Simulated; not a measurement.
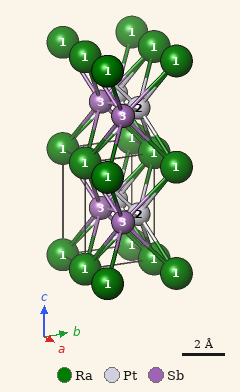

Solid RaSbPt (built on the BaSbPt-type type), before the relaxation. The picture is a ball-and-stick view of the cell of the calculation, repeated 2 × 1 × 2 with one cell outlined, seen slightly off an axis.

The calculation used an electronic-structure code, DFT PBE, scalar-relativistic, plane waves, PAW.

Input file:
```yaml
crystal:
  lattice:
    - [4.6076123044, 0.0, 0.0]
    - [-2.3038061522, 3.9903093064, 0.0]
    - [0.0, 0.0, 5.2106624614]
  atoms:
    - { symbol: Ra, position: [0.0, 0.0, 0.0] }
    - { symbol: Pt, position: [0.3333333333, 0.6666666667, 0.5] }
    - { symbol: Sb, position: [0.6666666667, 0.3333333333, 0.5] }
basis:
  ecutwfc: 600
  ecutrho_ratio: 5
kpoints:
  mp_grid: { grid: [8, 8, 8] }
hamiltonian:
  xc: pbe
scf:
  occupations: { method: gaussian, width: 0.05 }
output:
  forces: true
  stress: true
  eigenvalues: true
relax:
  f_tol: 0.01
  max_steps: 40
  cell: { stress_tol: 0.1, fix: [volume] }
```

Question: Predict the outcome.

Answer: Over 1 accepted move (2 points after the start) the energy falls by 0.9 meV per atom. All forces vanish by symmetry, so only the cell relaxes. The pressure goes from 0.06 to −0.17 GPa. The SCF was repeated once at an unchanged geometry on a basis and grid sized afresh for the cell, which shifted the energy by less than 0.05 meV per atom at most. No atom moves by more than 0.005 Å relative to the cell. The drawn cell changes at constant volume: a = b 4.608 → 4.630 Å (+0.5 %), c 5.211 → 5.159 Å (−1.0 %). Among the contacts that change: Pt2–Sb3 2.660 → 2.673 Å, Ra1–Sb3 3.723 → 3.715 Å, Ra1–Pt2 3.723 → 3.715 Å. The space group stays P-6m2 (No. 187).

History of the run:

| step | E − E(0), meV/atom | pressure, GPa | note |
| --- | --- | --- | --- |
| 0 | 0.00 | 0.06 |  |
| 1 | -0.87 | -0.17 |  |
| 2 | -0.87 | -0.17 | same geometry, new basis |

The structure at the end:

```xyz
3
Lattice="4.6305 0.0000 0.0000 -2.3152 4.0101 0.0000 0.0000 0.0000 5.1594" Properties=species:S:1:pos:R:3 pbc="T T T"
Ra    0.0000    0.0000    0.0000
Pt    0.0000    2.6734    2.5797
Sb    2.3152    1.3367    2.5797
```

After the run, drawn alike:

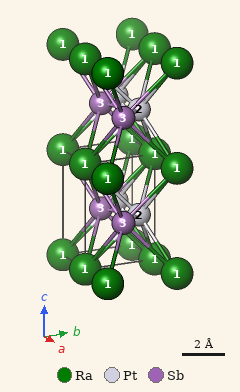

The PBE fixed-volume relaxation behind this (3 atoms in its input) took 43 s (wall time) on 2 threads (processor not recorded). The program was a development build.
